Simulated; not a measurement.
SrPb: single-point calculation

The run: single-point calculation of SrPb (Cmcm, 4 atoms in the cell). Method and program: DFT r2SCAN, scalar-relativistic, plane waves, PAW, no spin polarisation.

It belongs to a series of runs on one base structure; here: bands on a fine mesh, Fermi surface. Figures and captions count atoms from 1; the log counts them from 0 in places.

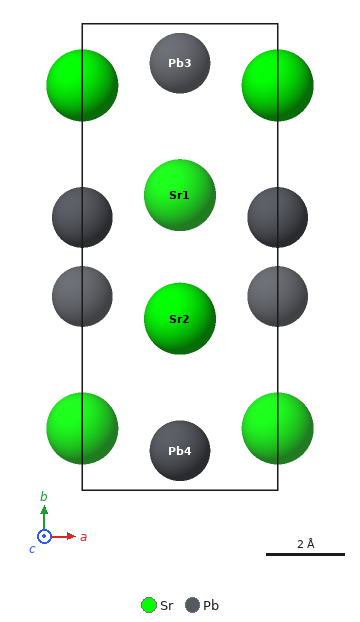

The input geometry (spheres-only view of the cell 2 times as large as that of the calculation, set on its symmetry axes, along the c axis; atoms are numbered from 1 in the order of the input). An atom can appear more than once, as a periodic image.

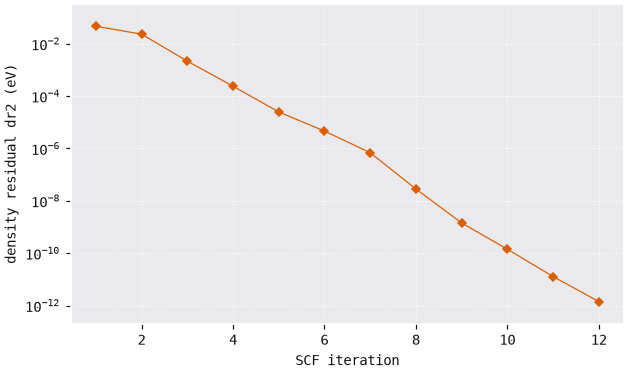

Convergence of the self-consistent field: density residual dr2 against the SCF iteration. The residual falls at every step.

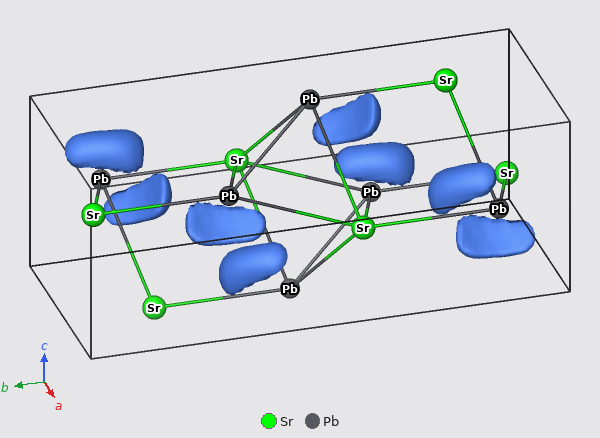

Isosurface of the ELF at 0.6 (blue), seen at an oblique angle. Only the valence region is drawn (cores and ρ < 0.01 e/Å³ removed). Sticks mark near contacts. The outline is the cell set on symmetry axes. Profiles from the grid: Pb–Pb (3.10 Å): the ELF is about 0.40 at the midpoint (no shared electron pair). Sr–Pb (3.43 Å): the ELF peaks at about 0.50 in the valence shell of Pb, 1.5 Å from its nucleus, and drops to about 0.05 between the two atoms (ionic bonding with no shared pair). The fields are those of the smooth PAW valence density.

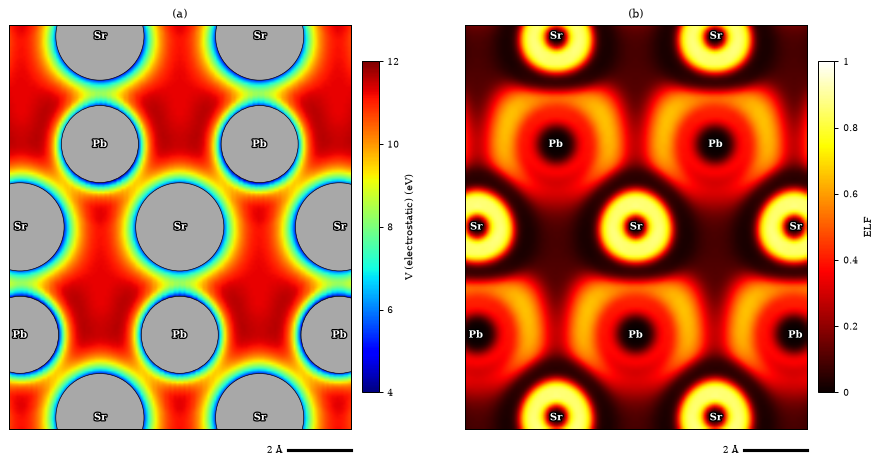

(a) electrostatic potential energy of an electron; (b) ELF on the (001) plane of the conventional cell. Grey discs, where drawn, cover atomic cores. Atoms in the plane: Sr and Pb. Sr–Pb (3.65 Å): the ELF is about 0.25 at the midpoint and 0.05 at its lowest between the atoms (a largely ionic contact). The strong features right at Sr lie inside the PAW spheres (semicore, d or f shells) and say nothing about bonding. Outside the cores the potential energy rises away from the atoms and is highest about 2.0 Å from the nearest atoms; outside the discs it spans about 7 eV, and its zero is arbitrary.

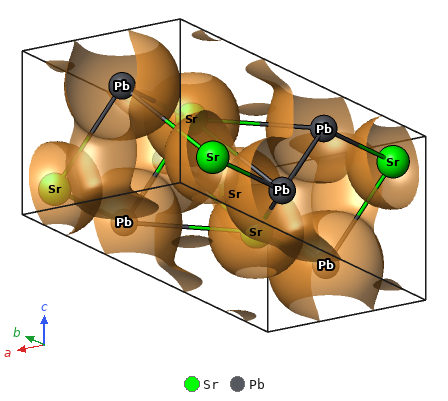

Isosurface of the valence electron density at 0.15 e/Å³ (orange), seen at an oblique angle. Sticks mark near contacts. The outline is the cell set on symmetry axes. At this value the density is joined into chains; it holds about 85 % of the electrons treated as valence (semicore included). It is pinched off along the Sr–Pb (3.43 Å), Sr–Pb (3.49 Å) and Sr–Pb (3.65 Å) contacts. On the grid the lowest density along these lines, outside the cores, is 0.24 e/Å³ (Pb–Pb, 3.10 Å), 0.1 e/Å³ (Sr–Pb, 3.43 Å), 0.1 e/Å³ (Sr–Pb, 3.49 Å) and 0.08 e/Å³ (Sr–Pb, 3.65 Å).

These pictures come from the run below.

Input
```yaml
crystal:
  lattice:
    - [2.5367165793, -6.0580293032, 0.0]
    - [2.5367165793, 6.0580293032, 0.0]
    - [0.0, 0.0, 4.6404544888]
  atoms:
    - { symbol: Sr, position: [0.8676383045, 0.1323616955, 0.25] }
    - { symbol: Sr, position: [0.1323616955, 0.8676383045, 0.75] }
    - { symbol: Pb, position: [0.5846833437, 0.4153166563, 0.25] }
    - { symbol: Pb, position: [0.4153166563, 0.5846833437, 0.75] }
basis:
  ecutwfc: 500
  ecutrho_ratio: 4
kpoints:
  mp_grid: { grid: [8, 8, 8] }
hamiltonian:
  xc: r2scan
scf:
  occupations: { method: gaussian, width: 0.05 }
output:
  forces: true
  stress: true
  eigenvalues: true
  eigenstates:
    nscf_kmesh: { grid: [10, 10, 10] }
    de_dk: true
    e_range: [-2.5, 2.5]
  write_density: true
  write_potential: true
  elf: true
  volumetric_format: npy
```

Launched with:
```bash
dft run input.yaml --threads 4 --pin off --max-ram 9216MiB --backend cpu --events-out ev --progress --plain --runs-dir out
```

The program's output
```
Engine: dft, aarch64-unknown-linux-gnu
Pseudopotentials: kind: paw
Pseudopotential: Sr, paw, valence charge 10, recommended cutoff 500 eV (meta_gga), Sr.paw
Pseudopotential: Pb, paw, valence charge 14, recommended cutoff 500 eV (meta_gga), Pb.paw
Functional definition: r2SCAN
  parameter k0 = 0.174
  parameter k1 = 0.065
  parameter a1 = 4.9479
  exchange = r2scan_x(k0 = k0, k1 = k1, a1 = a1)
  correlation = r2scan_c
Crystal: 4 atoms, lattice volume = 142.624 Å³
Basis set: ecut = 500 eV, 3615 PW (Γ), exchange–correlation on 192×192×144 points (64 copies of the dense FFT grid, shifted against one another)
Bands: 29, of which v1, the nominal top of the filled ones, is band 24 counted from 1 (23 counted from 0)
Symmetry: 8 space group operations
Space group: Cmcm (ITA 63), of the structure as read, at distance tolerance 5.2e-5 Å
k-points: 105 of 512
Non-local potential: Sr, projectors of the file, l = 0: 3, l = 1: 2, l = 2: 2
Non-local potential: Pb, projectors of the file, l = 0: 2, l = 1: 2, l = 2: 2, l = 3: 2
PAW form: soft (Blöchl's): semilocal exchange-correlation on the pseudo side does not see the compensation charge
PAW frozen core: Sr, regenerated for the run's functional (the file was generated under x = pbe(κ = 0.804, μ = 0.2195149727645171), c = pbe(β = 0.06672455060314922))
PAW frozen core: Pb, regenerated for the run's functional (the file was generated under x = pbe(κ = 0.804, μ = 0.2195149727645171), c = pbe(β = 0.06672455060314922))
PAW one-centre angular grid: Sr, 302 points (default); XC on 160 Gauss nodes
PAW one-centre angular grid: Pb, 590 points (default); XC on 160 Gauss nodes
Initial density: superposition of atomic densities (neutral atoms: chi_scale 0, normalization atom), corrected by the library's trained network
Initial wavefunctions: pseudopotential atomic-orbital guess
Functional: x = r2scan, c = r2scan; τ floored in thin density (d = 2e-4 eV/Å³)
SCF iter   1: F=—  HF=-30954.740057 eV  |F-HF|=—  |Δ(HF+E_count)|=         —  Δρ=5.90e-3  dr2=4.68e-2  dr2_τ=2.50e-2  ethr=1.77e-3  ⟨swp⟩=10.9  Hψ=19201  notcnv=0
preconditioner: auto → Kerker (q_TF=auto, 2.275 Å⁻¹)  [metal: Δε(μ)=0.048 eV  Ē_g=16.214 eV  σ=0.050 eV  W_gap=0.43  n_scr=26 (ndim 8)  ℏωp=20.6 eV  f_vac=0.000  D(μ)=1.31/eV (n_scr^D=2)]
SCF iter   2: F=—  HF=-30954.842530 eV  |F-HF|=—  |Δ(HF+E_count)|=   1.02e-1  Δρ=3.52e-3  dr2=2.34e-2  dr2_τ=3.96e-4  ethr=9.75e-5  ⟨swp⟩=2.7  Hψ=6682  notcnv=0  defer=85
SCF iter   3: F=—  HF=-30954.839493 eV  |F-HF|=—  |Δ(HF+E_count)|=   3.04e-3  Δρ=7.34e-4  dr2=2.18e-3  dr2_τ=6.98e-5  ethr=4.88e-5  ⟨swp⟩=3.9  Hψ=5779  notcnv=0  defer=85
SCF iter   4: F=—  HF=-30954.839649 eV  |F-HF|=—  |Δ(HF+E_count)|=   1.56e-4  Δρ=2.90e-4  dr2=2.40e-4  dr2_τ=3.07e-6  ethr=4.55e-6  ⟨swp⟩=3.0  Hψ=5579  notcnv=0  defer=85
SCF iter   5: F=—  HF=-30954.839658 eV  |F-HF|=—  |Δ(HF+E_count)|=   8.66e-6  Δρ=9.57e-5  dr2=2.49e-5  dr2_τ=4.48e-7  ethr=5.01e-7  ⟨swp⟩=3.0  Hψ=5372  notcnv=0  defer=85
SCF iter   6: F=—  HF=-30954.839672 eV  |F-HF|=—  |Δ(HF+E_count)|=   1.43e-5  Δρ=4.12e-5  dr2=4.63e-6  dr2_τ=7.76e-8  ethr=5.18e-8  ⟨swp⟩=3.0  Hψ=5937  notcnv=0  defer=85
SCF iter   7: F=—  HF=-30954.839707 eV  |F-HF|=—  |Δ(HF+E_count)|=   3.49e-5  Δρ=1.61e-5  dr2=6.90e-7  dr2_τ=1.04e-8  ethr=9.65e-9  ⟨swp⟩=2.0  Hψ=3674  notcnv=0  defer=85
SCF iter   8: F=—  HF=-30954.839707 eV  |F-HF|=—  |Δ(HF+E_count)|=   2.27e-7  Δρ=3.02e-6  dr2=2.84e-8  dr2_τ=5.60e-10  ethr=1.44e-9  ⟨swp⟩=2.9  Hψ=5492  notcnv=0  defer=85
SCF iter   9: F=—  HF=-30954.839707 eV  |F-HF|=—  |Δ(HF+E_count)|=   5.31e-9  Δρ=7.85e-7  dr2=1.43e-9  dr2_τ=1.66e-10  ethr=5.92e-11  ⟨swp⟩=2.4  Hψ=5378  notcnv=0  defer=85
SCF iter  10: F=—  HF=-30954.839707 eV  |F-HF|=—  |Δ(HF+E_count)|=  5.78e-10  Δρ=2.61e-7  dr2=1.42e-10  dr2_τ=4.59e-12  ethr=2.99e-12  ⟨swp⟩=2.4  Hψ=5397  notcnv=0  defer=85
SCF iter  11: F=—  HF=-30954.839707 eV  |F-HF|=—  |Δ(HF+E_count)|=  1.78e-10  Δρ=7.10e-8  dr2=1.28e-11  dr2_τ=2.90e-13  ethr=1.00e-12  ⟨swp⟩=2.0  Hψ=3498  notcnv=0  defer=85
SCF iter  12: F=-30954.839707 eV  HF=-30954.839707 eV  |F-HF|=7.28e-12  |Δ(HF+E_count)|=  1.09e-11  Δρ=2.59e-8  dr2=1.42e-12  dr2_τ=3.42e-14  ethr=1.00e-12  ⟨swp⟩=13.0  Hψ=17194  notcnv=0
SCF 1 converged in 12 iterations: F = -30954.839707 eV  dr2 = 1.42e-12
  greatest PAW one-centre occupation: 0.988 electrons in one spin orbital (limit 2), on the Sr atom at site 1 (counted from 0), in its partial waves of l = 0
NSCF: frozen V_eff on 186 k-points
SCF converged after 12 iterations
Free energy (F): -30954.839707 eV
Harris-Foulkes:  -30954.839707 eV  (|F-HF|=7.28e-12)
Internal energy: -30954.838092 eV  (E = F + TS)
E sigma→0 (E₀):  -30954.838900 eV
Entropy (-TS):   -0.001615 eV (-0.404 meV/atom)
Fermi energy:    8.807392 eV
--- Per-component energies (eV) ---
  E_band       = -351.583991
  E_kinetic    = 1073.640757
  E_local      = -3878.709133  (includes V_loc(G=0)·N_el)
  E_nonlocal   = 1102.435264
  E_hartree    = 1369.155935
  E_xc         = -741.202922
  E_vxc        = -643.273114  (∫ρ·V_xc dr)
  E_paw        = -26307.003725  (= ΣΔE_a)
  E_vpaw       = -784.369427  (= ΣTr[D̂ρ^β])
  E_aug_tail   = 0.000037  (compensation charges beyond the density's cutoff)
  E_vtau       = 40.379790  (kinetic-family band-sum trace: ∫τ·v_τ [+ j·A + Jᵃ·Aᵃ] dr)
  E_ewald      = -3574.793238
  E_core_change = 1.638932  (= ΣΔE_core)
  E_smearing   = -0.001615  (= −TS)
  E_closure    = -0.000000  (closes the sum)
  Σ components = -30954.839707   (vs F -30954.839707, Δ=0.00e0)
--- Forces (eV/Å), atoms counted from 1 ---
  atom   1  Sr    -0.00000000     0.00184738    -0.00000000
  atom   2  Sr     0.00000000    -0.00184738     0.00000000
  atom   3  Pb    -0.00000000     0.00102549     0.00000000
  atom   4  Pb     0.00000000    -0.00102549    -0.00000000
  max |Σ_I F_I| component: 5.55e-17 eV/Å
--- Stress (GPa, compression-positive) ---
        0.826609      -0.000000      -0.000000
       -0.000000       0.796051       0.000000
       -0.000000       0.000000       0.812246
  P = ⅓ Tr σ = 0.8116 GPa (8.116 kbar)
--- Band table (eV; the first three rows and the last of 105) ---
  k-point 0: bands = ["-28.7066", "-28.6878", "-10.2524", "-10.1298", "-10.1094", "-10.0974", "-10.0531", "-10.0079", "-8.8707", "-8.7390", "-8.5973", "-8.5868", "-8.5282", "-8.4396", "-8.4297", "-8.3961", "-8.3570", "-8.3083", "-1.7947", "1.2982", "6.5417", "7.3298", "7.7388", "9.0468", "9.3395", "9.9305", "10.9918", "11.1477", "11.7454"]
  k-point 1: bands = ["-28.7056", "-28.6882", "-10.2457", "-10.1335", "-10.1142", "-10.1079", "-10.0566", "-10.0208", "-8.8612", "-8.7226", "-8.5935", "-8.5865", "-8.5331", "-8.4381", "-8.4291", "-8.3990", "-8.3553", "-8.3146", "-1.6762", "1.2430", "6.6393", "6.9631", "7.3261", "9.0787", "9.8319", "9.9955", "10.3816", "10.7082", "11.5040"]
  k-point 2: bands = ["-28.7029", "-28.6896", "-10.2272", "-10.1418", "-10.1320", "-10.1263", "-10.0681", "-10.0516", "-8.8319", "-8.6789", "-8.6178", "-8.5614", "-8.5385", "-8.4628", "-8.4104", "-8.4050", "-8.3515", "-8.3281", "-1.3313", "1.0143", "6.1754", "6.8681", "7.3406", "8.5453", "8.9669", "9.9644", "10.3493", "10.8832", "12.0814"]
  k-point 104: bands = ["-28.6953", "-28.6953", "-10.2328", "-10.2328", "-10.1435", "-10.1435", "-10.0516", "-10.0516", "-8.7235", "-8.7235", "-8.5458", "-8.5458", "-8.5454", "-8.5454", "-8.3973", "-8.3973", "-8.3468", "-8.3468", "0.0131", "0.0131", "5.3647", "5.3647", "7.9080", "7.9080", "9.8841", "9.8841", "11.7582", "11.7582", "11.9292"]
--- Fermi surface from the table of eigenstates, both spin states counted (twice the sheets' area in a run without spin) ---
  How far the three rows differ hints at the mesh's error and does not bound it.
  reading                E - E_F (eV)   area (Å⁻²)  resistivity times mean free path along x, y, z (Ω·m²), under one mean free path over the surface
  by tetrahedra                0.0247        7.654  3.9395e-15  6.4221e-15  2.9275e-15
  by the states' slopes        0.0087        7.767  3.6235e-15  6.1736e-15  3.0847e-15
  on every second point       -0.0047        5.346  5.0158e-15  7.2929e-15  5.3163e-15
```

Key numbers

| quantity | value |
| --- | --- |
| outcome | converged |
| space group (tolerance 0.01 Å) | Cmcm (63) |
| electrons treated | 48 |
| free energy | −30954.8397 eV |
| Fermi energy | 8.807 eV |
| gap on the k-point mesh | none (metallic) |
| pressure | 0.81 GPa |
| largest force (length of the vector) | 0.002 eV/Å |
| hardware | 4 threads of Arm Neoverse V1, 24 GiB of memory available, shared host |
| wall time | 43 s (CPU time 2.8 min) |
| peak memory | 1.2 GiB |

Spin–orbit coupling is left out, which matters for Pb.
